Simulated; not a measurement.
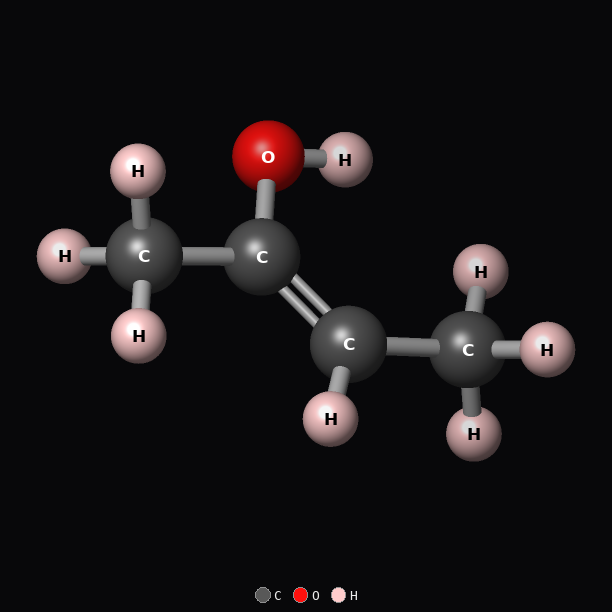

Starting geometry of the run.

Input:

```yaml
crystal:
  periodic: [false, false, false]
  atoms:
    - {symbol: C, position_ang: [-1.458979, 0.672017, -1.068038]}
    - {symbol: C, position_ang: [-0.515542, -0.306632, -0.452883]}
    - {symbol: C, position_ang: [0.485713, -0.026704, 0.383200]}
    - {symbol: C, position_ang: [1.401161, -1.039459, 0.971448]}
    - {symbol: O, position_ang: [0.807649, 1.224293, 0.813050]}
    - {symbol: H, position_ang: [-1.409795, 0.642132, -2.161108]}
    - {symbol: H, position_ang: [-2.495750, 0.457694, -0.789869]}
    - {symbol: H, position_ang: [-1.267674, 1.709961, -0.777159]}
    - {symbol: H, position_ang: [-0.655177, -1.350568, -0.708659]}
    - {symbol: H, position_ang: [1.145248, -2.040654, 0.628004]}
    - {symbol: H, position_ang: [1.346153, -1.012792, 2.063383]}
    - {symbol: H, position_ang: [2.436616, -0.822051, 0.694646]}
    - {symbol: H, position_ang: [0.200777, 1.858161, 0.418784]}
basis:
  gaussian: {orbitals: "6-31G*"}
hamiltonian: {xc: {name: revPBE}}
md: {timestep: 2 fs, n_steps: 20, ensemble: nve, temperature: 700, initial_velocities: maxwell_boltzmann, seed: 849}
```

It was started with:

```sh
dft run in.yaml --threads 4 --pin off --events-out ev --progress --plain --max-ram 10444MiB
```

Output (its end):

```
mean field -6322.47785018 eV, -232.3467754647 hartree, gradient 1.5e-5 eV, S^2 0.000000; 1 other end points of the search recorded, 0 dependent functions left out
the calculation of the forces begins
reference -6322.47787803 eV, -232.3467764880 hartree; 20, 20 occupied and 71, 71 virtual orbitals, 1155 factors
md step    20: t =    40.00 fs  T =   358.9 K  F+E_penalty+E_count = -6322.47785018 eV  E_kin = 0.510268 eV  conserved = -6321.96758179 eV  (49 SCF iters)
Total energy: -6322.47787803 eV, -232.3467764880 hartree
Atom 0 at    -1.563148     0.659137    -1.116472 Å, force     0.825240    -2.511123    -0.540471 eV/Å
Atom 1 at    -0.500036    -0.291897    -0.498319 Å, force    -0.120429     0.578732     0.681067 eV/Å
Atom 2 at     0.546088    -0.025546     0.372579 Å, force    -2.246868     1.414381    -0.826740 eV/Å
Atom 3 at     1.381988    -1.051015     0.969226 Å, force     0.100939     0.244866     1.000401 eV/Å
Atom 4 at     0.880543     1.244745     0.894304 Å, force    -0.595952    -0.249832    -0.974524 eV/Å
Atom 5 at    -1.593699     0.470703    -2.201289 Å, force     0.471655     0.544016    -0.377552 eV/Å
Atom 6 at    -2.581686     0.384367    -0.893302 Å, force    -0.848078    -0.656723     0.907090 eV/Å
Atom 7 at    -1.546154     1.683962    -0.889389 Å, force     0.658897     1.978598     0.266784 eV/Å
Atom 8 at    -0.705945    -1.358623    -0.732976 Å, force     0.363026     0.454986     0.082845 eV/Å
Atom 9 at     1.005605    -2.023407     0.791878 Å, force     0.081953    -1.530018    -0.866597 eV/Å
Atom 10 at     1.409605    -0.996728     2.039944 Å, force    -0.661128     0.410399     1.462048 eV/Å
Atom 11 at     2.411934    -0.841170     0.820553 Å, force     1.640121    -0.362469    -1.127638 eV/Å
Atom 12 at     0.309295     1.899966     0.414510 Å, force     0.330626    -0.315812     0.313287 eV/Å
Dipole moment:    -0.166130     0.025034    -0.099623 e Å
```

The calculation finished and met its thresholds.

A run of the calculation behind this (13 atoms in its input) took 23 s (wall time) on 4 threads of Intel Xeon Platinum 8375C. The host was shared with other jobs. The program was a development build.
